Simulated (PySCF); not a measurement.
```xyz
16

C     2.0250    1.1627   -0.2707
O     1.7180   -0.2004   -0.3761
C     0.6354   -0.5595    0.3909
C    -0.1509   -1.7346   -0.0420
C    -0.7522   -0.3453   -0.1786
Si   -2.1193    0.2670    0.9041
Cl   -1.8853    2.3159    1.1641
H     2.3338    1.4341    0.7569
H     2.8590    1.3713   -0.9548
H     1.1625    1.7988   -0.5437
H     0.7673   -0.3949    1.4725
H     0.1696   -2.2162   -0.9690
H    -0.5396   -2.4151    0.7208
H    -0.7426    0.0499   -1.2014
H    -3.4730    0.0424    0.3236
H    -2.0259   -0.3808    2.2451
```

Geometry: PBE0-D3(BJ)/def2-SVP.

Level of theory: PBE0/pcSseg-1, SCF density, gas phase, non-relativistic (PySCF 2.14.0).

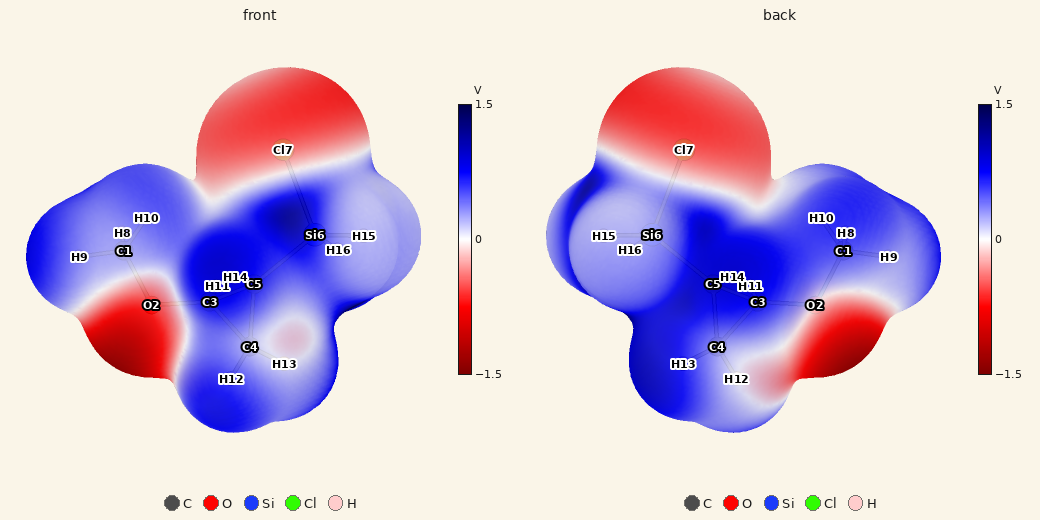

C₄H₉ClOSi. The molecular electrostatic potential painted on the density surface at 0.002 e/bohr³, seen from the front and from behind; red is negative and blue positive.

### Describe the electrostatic potential map.

The most negative region (about −1.3 V) lies over O2, the most positive (about +1.4 V) over Si6. O2 is a likely acceptor of a hydrogen bond.

### What dipole moment does the calculation give?

Its dipole moment is 1.11 D.

The PBE0/pcSseg-1 NMR shielding run behind this (16 atoms in its input) took 35 s (wall time) on one thread of Arm Neoverse V1, with a peak memory of 0.85 GiB. The host was shared with other jobs, which can slow a run.
